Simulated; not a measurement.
# KYMgC6N6: from a guess to a relaxed structure, part 2 of 3

The task: take a trial cell of KYMgC6N6 to zero force and stress.

DFT PBE, scalar-relativistic, plane waves, PAW. Earlier steps stand in the parts before.

## 3. Rough relaxation on the coarse mesh

Changes to input.yaml since step 2:

```diff
@@ -34 +34,6 @@
   eigenvalues: true
+relax:
+  adjacent_minimum: "off"
+  f_tol: 0.04
+  max_steps: 70
+  cell: { stress_tol: 0.4 }
```

Command:

```bash
$ dft run input.yaml --threads 1 --pin off --max-ram 2560MiB --backend cpu --events-out ev --progress --plain --runs-dir out
```

What it wrote:

```text
Warning: RAYON_NUM_THREADS=1 ignored (pool sized by the plan → 1); use --threads N
Engine: dft, aarch64-unknown-linux-gnu
Pseudopotentials: kind: paw
Pseudopotential: K, paw, valence charge 9, recommended cutoff 420 eV (normal), K.paw
Pseudopotential: Y, paw, valence charge 11, recommended cutoff 420 eV (normal), Y.paw
Pseudopotential: Mg, paw, valence charge 10, recommended cutoff 420 eV (normal), Mg.paw
Pseudopotential: C, paw, valence charge 4, recommended cutoff 420 eV (normal), C.paw
Pseudopotential: N, paw, valence charge 5, recommended cutoff 420 eV (normal), N.paw
Functional definition: PBE
  parameter kappa = 0.804
  parameter beta = 0.06672455060314922
  exchange = pbe_x(kappa = kappa, mu = beta*pi^2/3)
  correlation = pbe_c(beta = beta)
Crystal: 15 atoms, lattice volume = 307.981 Å³
Basis set: ecut = 420 eV, 5985 PW (Γ), exchange–correlation on 108×108×108 points (8 copies of the dense FFT grid, shifted against one another)
Bands: 57, of which v1, the nominal top of the filled ones, is band 42 counted from 1 (41 counted from 0)
Symmetry: 24 space group operations
Space group: F-43m (ITA 216), of the structure as read, at distance tolerance 6.8e-5 Å
k-points: 8 of 64 (time reversal used)
Non-local potential: K, projectors of the file, l = 0: 3, l = 1: 2, l = 2: 2
Non-local potential: Y, projectors of the file, l = 0: 3, l = 1: 2, l = 2: 2, l = 3: 1
Non-local potential: Mg, projectors of the file, l = 0: 3, l = 1: 2, l = 2: 1
Non-local potential: C, projectors of the file, l = 0: 2, l = 1: 2, l = 2: 1
Non-local potential: N, projectors of the file, l = 0: 2, l = 1: 2, l = 2: 1
PAW form: soft (Blöchl's): semilocal exchange-correlation on the pseudo side does not see the compensation charge
PAW one-centre angular grid: K, 110 points (default); XC on 64 Gauss nodes
PAW one-centre angular grid: Y, 590 points (default); XC on 64 Gauss nodes
PAW one-centre angular grid: Mg, 110 points (default); XC on 64 Gauss nodes
PAW one-centre angular grid: C, 110 points (default); XC on 64 Gauss nodes
PAW one-centre angular grid: N, 110 points (default); XC on 64 Gauss nodes
Initial density: superposition of atomic densities (neutral atoms: chi_scale 0, normalization atom), corrected by the library's trained network
Initial wavefunctions: pseudopotential atomic-orbital guess
Functional: x = pbe(κ = 0.804, μ = 0.2195149727645171), c = pbe(β = 0.06672455060314922)
SCF iter   1: F=—  HF=-11119.327541 eV  |F-HF|=—  |Δ(HF+E_count)|=         —  Δρ=3.33e-3  dr2=3.49e-2  ethr=1.77e-3  ⟨swp⟩=9.9  Hψ=2209  notcnv=0  defer=3
preconditioner: auto → Resta (q_TF=auto, 2.197 Å⁻¹)  ε∞=2.8  [insulator: Δε(μ)=3.658 eV  Ē_g=13.250 eV  σ=0.100 eV  W_gap=1.00  n_scr=58 (ndim 8)  ℏωp=18.0 eV  f_vac=0.284  D(μ)=0.00/eV (n_scr^D=0)  ε∞_Penn≈2.8  vacuum switching on, ρ_ref=1.3e-2 e/Å³]
SCF iter   2: F=—  HF=-11119.343379 eV  |F-HF|=—  |Δ(HF+E_count)|=   1.58e-2  Δρ=1.91e-3  dr2=6.91e-3  ethr=4.16e-5  ⟨swp⟩=2.0  Hψ=723  notcnv=0  defer=20
SCF iter   3: F=—  HF=-11119.347792 eV  |F-HF|=—  |Δ(HF+E_count)|=   4.41e-3  Δρ=1.04e-3  dr2=4.24e-3  ethr=8.23e-6  ⟨swp⟩=2.0  Hψ=643  notcnv=0  defer=20
SCF iter   4: F=—  HF=-11119.348037 eV  |F-HF|=—  |Δ(HF+E_count)|=   2.45e-4  Δρ=2.83e-4  dr2=2.13e-4  ethr=5.04e-6  ⟨swp⟩=2.0  Hψ=523  notcnv=0  defer=20
SCF iter   5: F=—  HF=-11119.348174 eV  |F-HF|=—  |Δ(HF+E_count)|=   1.37e-4  Δρ=6.13e-5  dr2=9.26e-6  ethr=2.53e-7  ⟨swp⟩=2.0  Hψ=610  notcnv=0  defer=20
SCF iter   6: F=—  HF=-11119.348086 eV  |F-HF|=—  |Δ(HF+E_count)|=   8.80e-5  Δρ=8.09e-6  dr2=2.11e-7  ethr=1.10e-8  ⟨swp⟩=2.0  Hψ=635  notcnv=0  defer=20
SCF iter   7: F=-11119.348086 eV  HF=-11119.348086 eV  |F-HF|=5.42e-10  |Δ(HF+E_count)|=   1.02e-7  Δρ=1.57e-6  dr2=1.11e-8  ethr=1.19e-10  ⟨swp⟩=13.4  Hψ=2413  notcnv=0
SCF 1 converged in 7 iterations: F = -11119.348086 eV  dr2 = 1.11e-8
relax step   1: F+E_penalty+E_count = -11119.34808608 eV  Δ(F+E_penalty+E_count) = +0.000e0 eV  max|allowed force component| = 2.405e0 eV/Å  Δτ_max = 0.0000 Å  P = +11.270 GPa  Ω = 307.981 Å³  (7 SCF iters, dr2 threshold 1.00e-7 eV, accepted)
Crystal: 15 atoms, lattice volume = 355.300 Å³
Basis set: ecut = 420 eV, 6879 PW (Γ), exchange–correlation on 108×108×108 points (8 copies of the dense FFT grid, shifted against one another)
Initial density: handed on by an earlier stage of this run
Initial wavefunctions: those handed on with the density
iter 1 solved again at ethr=1.20e-3 eV; its pass at ethr=3.10e-3 eV (dr2=1.01e0 eV) is discarded
SCF iter   1: F=—  HF=-11121.791891 eV  |F-HF|=—  |Δ(HF+E_count)|=         —  Δρ=1.42e-2  dr2=9.74e-1  ethr=1.20e-3  ⟨swp⟩=1.4  Hψ=2198  notcnv=0
preconditioner: auto → Resta (q_TF=auto, 2.145 Å⁻¹)  ε∞=2.6  [insulator: Δε(μ)=3.896 eV  Ē_g=13.016 eV  σ=0.100 eV  W_gap=1.00  n_scr=58 (ndim 8)  ℏωp=16.7 eV  f_vac=0.359  D(μ)=0.00/eV (n_scr^D=0)  ε∞_Penn≈2.6  vacuum switching on, ρ_ref=1.2e-2 e/Å³]
SCF iter   2: F=—  HF=-11121.500975 eV  |F-HF|=—  |Δ(HF+E_count)|=   2.91e-1  Δρ=7.02e-3  dr2=2.69e-1  ethr=1.16e-3  ⟨swp⟩=4.0  Hψ=907  notcnv=0
SCF iter   3: F=—  HF=-11121.435600 eV  |F-HF|=—  |Δ(HF+E_count)|=   6.54e-2  Δρ=5.70e-3  dr2=1.83e-1  ethr=3.20e-4  ⟨swp⟩=2.2  Hψ=841  notcnv=0
SCF iter   4: F=—  HF=-11121.399002 eV  |F-HF|=—  |Δ(HF+E_count)|=   3.66e-2  Δρ=9.53e-4  dr2=3.31e-3  ethr=2.18e-4  ⟨swp⟩=2.9  Hψ=806  notcnv=0  defer=15
SCF iter   5: F=—  HF=-11121.399017 eV  |F-HF|=—  |Δ(HF+E_count)|=   1.43e-5  Δρ=2.65e-4  dr2=2.63e-4  ethr=3.94e-6  ⟨swp⟩=2.0  Hψ=549  notcnv=0  defer=15
SCF iter   6: F=—  HF=-11121.398970 eV  |F-HF|=—  |Δ(HF+E_count)|=   4.71e-5  Δρ=5.69e-5  dr2=7.64e-6  ethr=3.14e-7  ⟨swp⟩=2.0  Hψ=688  notcnv=0  defer=15
SCF iter   7: F=-11121.398974 eV  HF=-11121.398975 eV  |F-HF|=4.19e-7  |Δ(HF+E_count)|=   5.09e-6  Δρ=1.24e-5  dr2=4.88e-7  ethr=1.79e-9  ⟨swp⟩=17.5  Hψ=2703  notcnv=0
SCF 2 converged in 7 iterations: F = -11121.398974 eV  dr2 = 4.88e-7
relax step   2: F+E_penalty+E_count = -11121.39897432 eV  Δ(F+E_penalty+E_count) = -2.051e0 eV  max|allowed force component| = 9.452e-1 eV/Å  Δτ_max = 0.0454 Å  P = +2.869 GPa  Ω = 355.300 Å³  energy of the carried Pulay correction = -7.571e-2 eV  (7 SCF iters, dr2 threshold 1.50e-6 eV, accepted)
Crystal: 15 atoms, lattice volume = 374.051 Å³
Basis set: ecut = 420 eV, 7391 PW (Γ), exchange–correlation on 108×108×108 points (8 copies of the dense FFT grid, shifted against one another)
iter 1 solved again at ethr=1.00e-3 eV; its pass at ethr=3.10e-3 eV (dr2=8.42e-1 eV) is discarded
SCF iter   1: F=—  HF=-11122.189760 eV  |F-HF|=—  |Δ(HF+E_count)|=         —  Δρ=2.12e-2  dr2=9.35e-1  ethr=1.00e-3  ⟨swp⟩=1.0  Hψ=2171  notcnv=0
preconditioner: auto → Resta (q_TF=auto, 2.127 Å⁻¹)  ε∞=2.7  [insulator: Δε(μ)=4.002 eV  Ē_g=11.874 eV  σ=0.100 eV  W_gap=1.00  n_scr=58 (ndim 8)  ℏωp=15.6 eV  f_vac=0.349  D(μ)=0.00/eV (n_scr^D=0)  ε∞_Penn≈2.7  vacuum switching on, ρ_ref=1.0e-2 e/Å³]
SCF iter   2: F=—  HF=-11122.069295 eV  |F-HF|=—  |Δ(HF+E_count)|=   1.20e-1  Δρ=1.09e-2  dr2=3.27e-1  ethr=1.00e-3  ⟨swp⟩=3.0  Hψ=866  notcnv=0
SCF iter   3: F=—  HF=-11122.021156 eV  |F-HF|=—  |Δ(HF+E_count)|=   4.81e-2  Δρ=6.05e-3  dr2=6.75e-2  ethr=3.89e-4  ⟨swp⟩=2.1  Hψ=749  notcnv=0  defer=50
SCF iter   4: F=—  HF=-11122.011840 eV  |F-HF|=—  |Δ(HF+E_count)|=   9.32e-3  Δρ=2.56e-3  dr2=1.28e-2  ethr=8.04e-5  ⟨swp⟩=2.0  Hψ=595  notcnv=0  defer=50
SCF iter   5: F=—  HF=-11122.009712 eV  |F-HF|=—  |Δ(HF+E_count)|=   2.13e-3  Δρ=5.45e-4  dr2=6.94e-4  ethr=1.52e-5  ⟨swp⟩=2.0  Hψ=528  notcnv=0  defer=50
SCF iter   6: F=—  HF=-11122.009438 eV  |F-HF|=—  |Δ(HF+E_count)|=   2.74e-4  Δρ=6.69e-5  dr2=1.03e-5  ethr=8.27e-7  ⟨swp⟩=2.0  Hψ=665  notcnv=0  defer=50
SCF iter   7: F=-11122.009437 eV  HF=-11122.009438 eV  |F-HF|=5.41e-8  |Δ(HF+E_count)|=   5.43e-7  Δρ=5.99e-6  dr2=1.66e-7  ethr=1.79e-9  ⟨swp⟩=13.9  Hψ=2479  notcnv=0
the search or the solves at the SCF's close seem to have found levels that the self-consistency loop had missed (the run counts 1). By its estimate they hold under 1e-12 electrons; where the run keeps them, the occupations were computed again with them
SCF 3 converged in 7 iterations: F = -11122.009437 eV  dr2 = 1.66e-7
relax step   3: F+E_penalty+E_count = -11122.00943750 eV  Δ(F+E_penalty+E_count) = -6.105e-1 eV  max|allowed force component| = 2.130e-1 eV/Å  Δτ_max = 0.0791 Å  P = +0.687 GPa  Ω = 374.051 Å³  energy of the carried Pulay correction = -1.028e-1 eV  (7 SCF iters, dr2 threshold 1.50e-6 eV, accepted)
[... 10 lines left out ...]
relax step   4: F+E_penalty+E_count = -11121.97495222 eV  Δ(F+E_penalty+E_count) = +3.449e-2 eV  max|allowed force component| = 1.579e0 eV/Å  Δτ_max = 0.0391 Å  P = +1.237 GPa  Ω = 382.723 Å³  energy of the carried Pulay correction = -1.149e-1 eV  (6 SCF iters, dr2 threshold 1.50e-6 eV, rejected (line search))
[... 12 lines left out ...]
relax step   5: F+E_penalty+E_count = -11122.03971872 eV  Δ(F+E_penalty+E_count) = -3.028e-2 eV  max|allowed force component| = 4.096e-2 eV/Å  Δτ_max = 0.0194 Å  P = +0.284 GPa  Ω = 379.057 Å³  energy of the carried Pulay correction = -1.098e-1 eV  (7 SCF iters, accepted)
[... 10 lines left out ...]
relax step   6: F+E_penalty+E_count = -11122.03973254 eV  Δ(F+E_penalty+E_count) = -1.382e-5 eV  max|allowed force component| = 6.631e-3 eV/Å  Δτ_max = 0.0064 Å  P = +0.026 GPa  Ω = 381.691 Å³  energy of the carried Pulay correction = -1.135e-1 eV  (6 SCF iters, dr2 threshold 1.05e-7 eV, accepted)
[... 12 lines left out ...]
relax step   7: F+E_penalty+E_count = -11122.36285157 eV  Δ(F+E_penalty+E_count) = -3.231e-1 eV  max|allowed force component| = 1.641e-2 eV/Å  Δτ_max = 0.0000 Å  P = +1.049 GPa  Ω = 381.691 Å³  stress off target by 1.05e0 GPa  SCF on the basis re-selected at this cell (its energy is not comparable with the rows above)  (7 SCF iters)
[... 12 lines left out ...]
relax step   8: F+E_penalty+E_count = -11122.38613895 eV  Δ(F+E_penalty+E_count) = -2.329e-2 eV  max|allowed force component| = 1.191e-2 eV/Å  Δτ_max = 0.0098 Å  P = +0.211 GPa  Ω = 391.340 Å³  energy of the carried Pulay correction = -1.486e-2 eV  (6 SCF iters, dr2 threshold 1.50e-6 eV, accepted)
iter 1 solved again at ethr=1.17e-7 eV; its pass at ethr=3.10e-3 eV (dr2=9.82e-5 eV) is discarded
SCF iter   1: F=—  HF=-11122.401452 eV  |F-HF|=—  |Δ(HF+E_count)|=         —  Δρ=1.02e-4  dr2=6.07e-6  ethr=1.17e-7  ⟨swp⟩=4.4  Hψ=3529  notcnv=0
preconditioner: auto → Resta (q_TF=auto, 2.111 Å⁻¹)  ε∞=2.7  [insulator: Δε(μ)=4.300 eV  Ē_g=11.831 eV  σ=0.100 eV  W_gap=1.00  n_scr=58 (ndim 8)  ℏωp=15.2 eV  f_vac=0.350  D(μ)=0.00/eV (n_scr^D=0)  ε∞_Penn≈2.7  vacuum switching on, ρ_ref=1.0e-2 e/Å³]
SCF iter   2: F=—  HF=-11122.401498 eV  |F-HF|=—  |Δ(HF+E_count)|=   4.60e-5  Δρ=5.13e-5  dr2=1.28e-6  ethr=7.22e-9  ⟨swp⟩=2.0  Hψ=647  notcnv=0
SCF iter   3: F=—  HF=-11122.401541 eV  |F-HF|=—  |Δ(HF+E_count)|=   4.38e-5  Δρ=1.07e-5  dr2=3.85e-7  ethr=1.53e-9  ⟨swp⟩=2.0  Hψ=720  notcnv=0
SCF iter   4: F=—  HF=-11122.401542 eV  |F-HF|=—  |Δ(HF+E_count)|=   6.43e-7  Δρ=4.90e-6  dr2=1.15e-7  ethr=4.58e-10  ⟨swp⟩=2.0  Hψ=720  notcnv=0
SCF iter   5: F=-11122.401542 eV  HF=-11122.401542 eV  |F-HF|=3.31e-9  |Δ(HF+E_count)|=   2.90e-9  Δρ=1.21e-6  dr2=6.38e-9  ethr=1.14e-11  ⟨swp⟩=10.1  Hψ=2343  notcnv=0
SCF 9 converged in 5 iterations: F = -11122.401542 eV  dr2 = 6.38e-9
relax step   9: F+E_penalty+E_count = -11122.40154200 eV  Δ(F+E_penalty+E_count) = -1.540e-2 eV  max|allowed force component| = 1.352e-2 eV/Å  Δτ_max = 0.0000 Å  P = +0.218 GPa  Ω = 391.340 Å³  stress off target by 2.18e-1 GPa  SCF on the basis re-selected at this cell (its energy is not comparable with the rows above)  (5 SCF iters)
basis re-selected at this cell: Δ(F+E_penalty+E_count) = -1.540e-2 eV, ΔP = +0.007 GPa vs the last step (what re-selecting the basis moved, of the pressure what is left beyond the Pulay correction that the steps carried, after the strain that the cell walked since its last selection, with what the two solves' SCF thresholds leave and, on support functions, any second-order correction that the steps lacked; it is no measure of the basis error at this ecutwfc). This SCF's stress stands 2.18e-1 GPa from its target on what of the cell is left free (relax.cell.stress_tol is 4.00e-1 GPa) and its largest allowed force component is 1.35e-2 eV/Å (relax.f_tol is 4.00e-2 eV/Å): within both
SCF converged after 5 iterations
Free energy (F): -11122.401542 eV
Harris-Foulkes:  -11122.401542 eV  (|F-HF|=3.31e-9)
Internal energy: -11122.401542 eV  (E = F + TS)
E sigma→0 (E₀):  -11122.401542 eV
Fermi energy:    0.286433 eV
--- Per-component energies (eV) ---
  E_band       = -1143.953383
  E_kinetic    = 1912.423232
  E_local      = -8148.993123  (includes V_loc(G=0)·N_el)
  E_nonlocal   = 611.887004
  E_hartree    = 2967.220982
  E_xc         = -968.634963
  E_vxc        = -1190.774623  (∫ρ·V_xc dr)
  E_paw        = -5257.524912  (= ΣΔE_a)
  E_vpaw       = -262.938146  (= ΣTr[D̂ρ^β])
  E_aug_tail   = 0.000627  (compensation charges beyond the density's cutoff)
  E_ewald      = -2238.780388
  E_smearing   = -0.000000  (= −TS)
  E_closure    = 0.000000  (closes the sum)
  Σ components = -11122.401542   (vs F -11122.401542, Δ=0.00e0)
--- Forces (eV/Å), atoms counted from 1 ---
  atom   1  K      0.00000000    -0.00000000    -0.00000000
  atom   2  Y      0.00000000    -0.00000000    -0.00000000
  atom   3  Mg    -0.00000000     0.00000000    -0.00000000
  atom   4  C      0.01352399    -0.00000000    -0.00000000
  atom   5  C     -0.00000000     0.00000000     0.01352399
  atom   6  C      0.00000000    -0.01352399    -0.00000000
  atom   7  C     -0.01352399     0.00000000     0.00000000
  atom   8  C      0.00000000     0.00000000    -0.01352399
  atom   9  C      0.00000000     0.01352399    -0.00000000
  atom  10  N     -0.00573597     0.00000000     0.00000000
  atom  11  N      0.00000000    -0.00000000    -0.00573597
  atom  12  N      0.00000000     0.00573597     0.00000000
  atom  13  N      0.00573597    -0.00000000    -0.00000000
  atom  14  N     -0.00000000     0.00000000     0.00573597
  atom  15  N      0.00000000    -0.00573597     0.00000000
  max |Σ_I F_I| component: 1.30e-17 eV/Å
--- Stress (GPa, compression-positive) ---
        0.217934      -0.000000      -0.000000
       -0.000000       0.217934      -0.000000
       -0.000000       0.000000       0.217934
  P = ⅓ Tr σ = 0.2179 GPa (2.179 kbar)
--- Band table (eV; the first three rows and the last of 8) ---
  k-point 0: bands = ["-73.3152", "-41.8689", "-40.0696", "-40.0696", "-40.0696", "-30.9944", "-21.9532", "-21.9532", "-21.9532", "-17.1799", "-17.0909", "-17.0909", "-17.0375", "-17.0375", "-17.0375", "-14.4342", "-14.4342", "-14.4342", "-7.0637", "-6.2220", "-6.2220", "-5.7692", "-5.7692", "-5.7692", "-4.6929", "-3.8599", "-3.8599", "-3.8599", "-3.3993", "-3.3993", "-3.3993", "-3.2121", "-3.2121", "-3.2121", "-2.8881", "-2.8881", "-2.8881", "-2.6979", "-2.6979", "-2.6979", "-2.0787", "-2.0787", "2.4343", "2.4343", "2.4343", "3.3990", "4.4672", "4.4672", "4.4672", "5.2962", "5.2962", "5.2962", "5.8226", "5.8226", "5.8226", "5.8933", "6.0437"]
  k-point 1: bands = ["-73.3152", "-41.8689", "-40.0696", "-40.0696", "-40.0696", "-30.9944", "-21.9533", "-21.9532", "-21.9532", "-17.1694", "-17.0965", "-17.0965", "-17.0487", "-17.0318", "-17.0318", "-14.4340", "-14.4340", "-14.4337", "-6.9430", "-6.2934", "-6.2934", "-6.0785", "-5.6504", "-5.6504", "-4.4016", "-3.8694", "-3.8113", "-3.8113", "-3.4549", "-3.4549", "-3.4282", "-3.2736", "-3.2736", "-3.1775", "-3.0458", "-3.0458", "-2.9276", "-2.7883", "-2.6483", "-2.6483", "-1.9634", "-1.9634", "2.6211", "2.6597", "2.6597", "3.6052", "4.1302", "4.3360", "4.3360", "4.9251", "4.9251", "5.4258", "5.5455", "5.9852", "5.9852", "6.1131", "6.1131"]
  k-point 2: bands = ["-73.3152", "-41.8689", "-40.0696", "-40.0696", "-40.0696", "-30.9944", "-21.9533", "-21.9532", "-21.9532", "-17.1565", "-17.1013", "-17.1013", "-17.0623", "-17.0269", "-17.0269", "-14.4339", "-14.4339", "-14.4332", "-6.6912", "-6.4631", "-6.3462", "-6.3462", "-5.5457", "-5.5457", "-4.0987", "-3.9279", "-3.7673", "-3.7673", "-3.4798", "-3.4798", "-3.4602", "-3.3796", "-3.3796", "-3.1374", "-3.1374", "-3.1259", "-2.9840", "-2.8942", "-2.6329", "-2.6329", "-1.8664", "-1.8664", "2.9085", "3.0216", "3.0216", "3.6865", "3.8589", "3.8589", "3.9332", "5.1161", "5.1161", "5.2593", "5.5674", "5.5674", "5.6341", "6.0113", "6.1416"]
  k-point 7: bands = ["-73.3152", "-41.8689", "-40.0696", "-40.0696", "-40.0696", "-30.9944", "-21.9532", "-21.9532", "-21.9532", "-17.1499", "-17.1169", "-17.0971", "-17.0381", "-17.0380", "-17.0353", "-14.4337", "-14.4335", "-14.4334", "-6.7456", "-6.6333", "-6.2974", "-5.7530", "-5.7346", "-5.7324", "-4.3348", "-3.9018", "-3.7510", "-3.6434", "-3.5712", "-3.5450", "-3.4498", "-3.3884", "-3.2748", "-3.2701", "-3.2580", "-3.1011", "-2.9812", "-2.6931", "-2.4499", "-2.4445", "-2.1076", "-1.9277", "2.8151", "2.8866", "3.3042", "4.0398", "4.1409", "4.1775", "4.4068", "4.7541", "4.7612", "4.8564", "4.9429", "5.5374", "5.7570", "5.7781", "5.7948"]
--- Relaxed structure (7 steps of the walk, 6 accepted, 2 SCFs on fresh bases) ---
  F+E_penalty+E_count = -11122.40154200 eV   max|allowed force component| = 1.352e-2 eV/Å   (the final SCF, on the basis selected at the relaxed cell)
  cell:  # Å, volume = 391.3396 Å³
    - [1.5929769661392335e-33, 5.805521907649981, 5.80552190764998]
    - [5.80552190764998, -1.735274668214654e-33, 5.80552190764998]
    - [5.80552190764998, 5.805521907649981, 2.2009003413582212e-33]
  atoms:
    - { symbol: K, position: [0.75, 0.75, 0.75] }
    - { symbol: Y, position: [0.5, 0.5, 0.5] }
    - { symbol: Mg, position: [9.169869120523738e-20, 1.6182121977398777e-20, -9.169869120523935e-20] }
    - { symbol: C, position: [0.8035495773112984, 0.19645042268870155, 0.1964504226887016] }
    - { symbol: C, position: [0.19645042268870155, 0.19645042268870155, 0.8035495773112984] }
    - { symbol: C, position: [0.8035495773112985, 0.1964504226887015, 0.8035495773112986] }
    - { symbol: C, position: [0.1964504226887016, 0.8035495773112984, 0.8035495773112984] }
    - { symbol: C, position: [0.8035495773112984, 0.8035495773112984, 0.1964504226887016] }
    - { symbol: C, position: [0.1964504226887016, 0.8035495773112984, 0.1964504226887016] }
    - { symbol: N, position: [0.7026203894917213, 0.2973796105082785, 0.29737961050827855] }
    - { symbol: N, position: [0.2973796105082785, 0.2973796105082785, 0.7026203894917213] }
    - { symbol: N, position: [0.7026203894917213, 0.29737961050827844, 0.7026203894917212] }
    - { symbol: N, position: [0.29737961050827844, 0.7026203894917213, 0.7026203894917212] }
    - { symbol: N, position: [0.7026203894917213, 0.7026203894917213, 0.29737961050827844] }
    - { symbol: N, position: [0.2973796105082785, 0.7026203894917213, 0.29737961050827855] }
```

Run time: 2.5 min. Hardware: 1 thread of Arm Neoverse V1, shared host; peak memory 0.62 GiB.

Step by step:

| step | E - E(step 1) (eV/cell) | largest force component (eV/Å) | pressure (GPa) | volume (Å³) |
| --- | --- | --- | --- | --- |
| 1 | 0.0000 | 2.4049 | 11.27 | 307.98 |
| 2 | -2.0509 | 0.9452 | 2.87 | 355.30 |
| 3 | -2.6614 | 0.2130 | 0.69 | 374.05 |
| 4 | -2.6269 | 1.5785 | 1.24 | 382.72 |
| 5 | -2.6916 | 0.0410 | 0.28 | 379.06 |
| 6 | -2.6916 | 0.0066 | 0.03 | 381.69 |
| 7 | -3.0148 | 0.0164 | 1.05 | 381.69 |
| 8 | -3.0381 | 0.0119 | 0.21 | 391.34 |
| 9 | -3.0535 | 0.0135 | 0.22 | 391.34 |

Step 1 is the start. Steps 7, 9 each repeat the geometry before them on a plane-wave basis chosen anew, so the energy can jump there without any move. Step 4 was tried and not accepted.

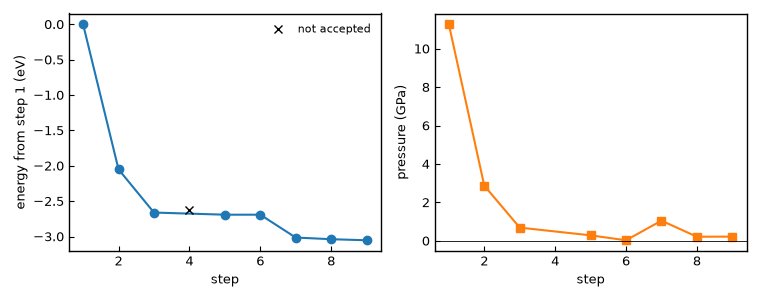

Energy and pressure along the relaxation.

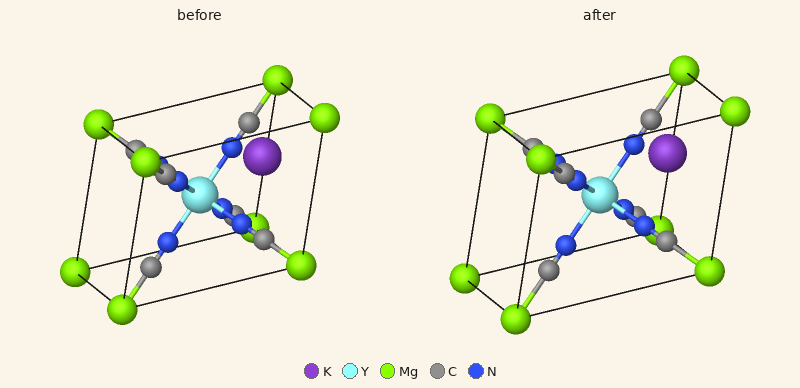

The structure before (left) and after (right) the relaxation, drawn at the same scale.

|  | before | after | change |
| --- | --- | --- | --- |
| a (Å) | 7.580 | 8.210 | +8.3 % |
| b (Å) | 7.580 | 8.210 | +8.3 % |
| c (Å) | 7.580 | 8.210 | +8.3 % |
| volume (Å³/atom) | 20.53 | 26.09 | +27.1 % |
| shortest distance (Å) | 1.170 | 1.172 | +0.2 % |
| space group (0.01 Å) | F-43m | F-43m | same |

Forces and stress were held to the start's 24 operations: a distortion of lower symmetry was not tested.

(Continued in part 3 of 3.)
